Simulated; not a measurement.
```sh
dft run in.yaml --threads 2 --pin off --events-out ev --progress --plain --max-ram 4352MiB
```

```yaml
crystal:
  periodic: [false, false, false]
  atoms:
    - {symbol: C, position_ang: [-0.647634, 0.451572, -0.302900]}
    - {symbol: Si, position_ang: [0.755622, -0.647065, 0.395552]}
    - {symbol: N, position_ang: [0.721821, -2.149367, 0.914685]}
    - {symbol: H, position_ang: [-0.412909, 0.781653, -1.322538]}
    - {symbol: H, position_ang: [-1.589343, -0.102662, -0.318931]}
    - {symbol: H, position_ang: [-0.777137, 1.353331, 0.308467]}
    - {symbol: H, position_ang: [1.949578, 0.312537, 0.325664]}
basis:
  gaussian: {orbitals: "def2-TZVPPD.json"}
total_charge: -1
hamiltonian: {xc: pbe, dispersion: d4}
```

Work out the structure from the coordinates.

Formula CH4NSi(-). This geometry has Cs symmetry. Coordination: 1 C tetrahedral; 1 Si trigonal planar.

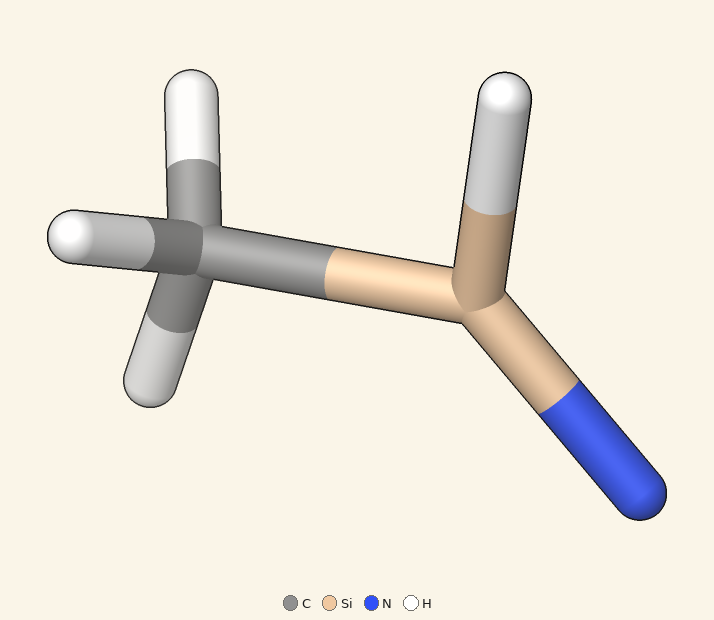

Run time: the PBE-D4/def2-TZVPPD run behind this (7 atoms in its input) took 2.2 s on 2 threads of Arm Neoverse V1. The host was shared, and the program was a development build.
